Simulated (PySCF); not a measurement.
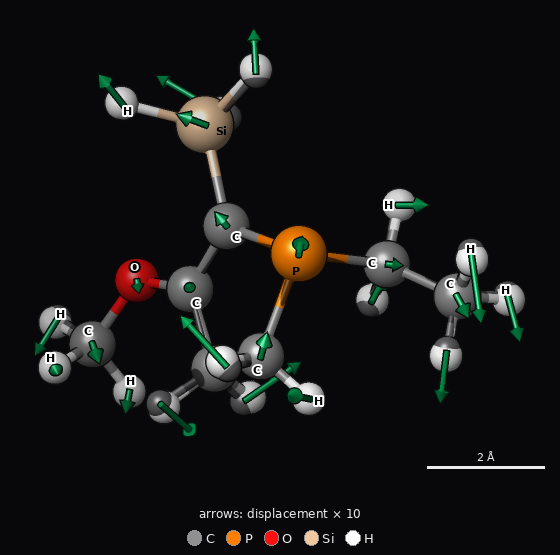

This is a relaxation of C₇H₁₅OPSi. The starting structure is drawn faded, the final one solid; green arrows show the displacements, 10 times their true length. The two geometries are superimposed by the best rigid fit.

Style: ball-and-stick. Shown at a tilt.

The start comes from GFN2-xTB. Its atoms were then displaced at random by about 0.01 Å.

Method: PBE0-D3(BJ)/def2-SVP geometry optimisation, gas phase (PySCF). 

Question: Which element moves most?

Answer: Hydrogen: up to 0.15 Å, against 0.07 Å for carbon.

Question: What did the optimiser do to the structure, and how much energy did it gain?

Answer: After 9 geometry steps the energy has fallen by 25.2 kJ/mol. An H atom moves most after the best rigid fit: 0.15 Å. Largest moves by element: H 0.15 Å, C 0.07 Å, Si 0.06 Å, P 0.06 Å, O 0.03 Å. Some distances before and after: H–Si 1.451 → 1.497 Å, C–H 1.146 → 1.101 Å, C–H 1.064 → 1.102 Å, C–C 1.495 → 1.528 Å. Among the angles between lasting bonds that change: C–P–C 96.0° → 99.9°, P–C–H 108.0° → 111.2°, H–C–H 111.4° → 108.5°. Cost: 5.4 min on 1 thread of Arm Neoverse V1, on a shared host.
